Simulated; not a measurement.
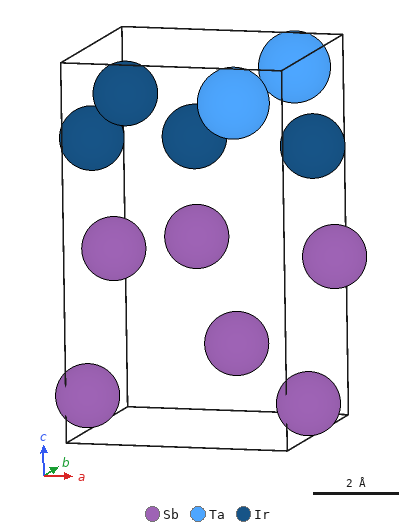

The figure gives a spheres-only picture of the atoms, viewed slightly off an axis. The frame is the simulation cell; atoms at its boundary are shown with their periodic copies.

```yaml
crystal:
  lattice:
    - [5.71972, -0.08385, 0.20774]
    - [-0.05534, 3.74896, -0.07055]
    - [0.33215, -0.17090, 9.32502]
  atoms:
    - { symbol: Sb, position: [0.05449, 0.16050, 0.11039] }
    - { symbol: Sb, position: [0.05542, 0.61662, 0.45380] }
    - { symbol: Sb, position: [0.57908, 0.71205, 0.20603] }
    - { symbol: Sb, position: [0.57163, 0.11773, 0.54404] }
    - { symbol: Ta, position: [0.77342, 0.02107, 0.90801] }
    - { symbol: Ir, position: [0.25981, 0.11166, 0.91420] }
    - { symbol: Ir, position: [0.97896, 0.56108, 0.74812] }
    - { symbol: Ir, position: [0.46127, 0.50034, 0.76826] }
```

The calculation used DFT, PAW plane waves, LDA, with an energy cutoff of 420 eV, 3×5×2 k-points, Methfessel-Paxton smearing of 0.11 eV, collinear spins.

### Give the Bader charge of each element.

Ta +1.25 e; Sb -0.03 to +0.30 e; Ir -0.65 to -0.58 e.

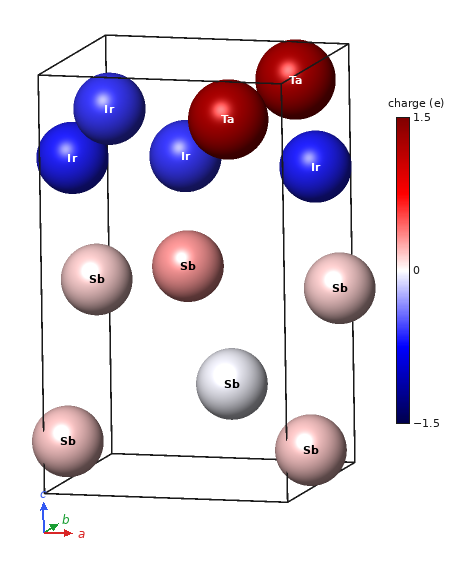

The atoms coloured by those charges.

The model is a stack of two materials, with the atoms shaken; its atoms and cell weren't optimised. The program was used for an electronic-structure calculation on it.

At this level of theory the cell isn't at rest (forces up to 12.4 eV/Å), so its distances can differ from those at equilibrium, the more so the softer the solid.

Time and hardware: the run behind this (8 atoms in its input) took 2 min of wall time on one thread (processor not recorded). The program was a development build.
